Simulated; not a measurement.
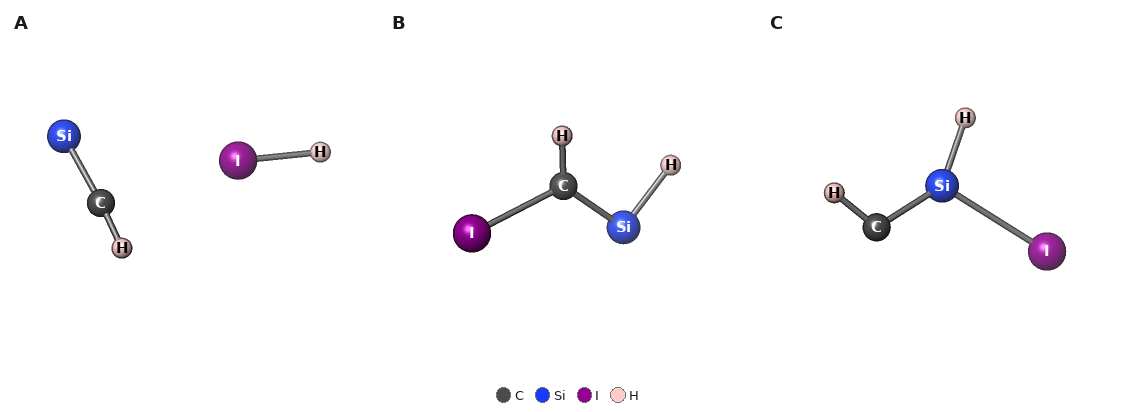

3 stationary structures of one formula. The species has charge −1 and is a spin singlet. Geometries: PBE0-D4/def2-TZVPD. Electronic energies: r2SCAN-D4/def2-TZVPPD, without zero-point energy. No frequency run is at hand to confirm each as a minimum.

### Rank them by energy, lowest first.

B is lowest (Cs); C lies 0.239 eV above it (Cs), A lies 0.994 eV above it (Cs).

Timing: 3 timed runs behind this (r2SCAN-D4/def2-TZVPPD; inputs of 5 atoms) took 5.5 s of wall time each, on 2 threads of Arm Neoverse V1. The hosts were shared, so the times are rough. The program was a development build.
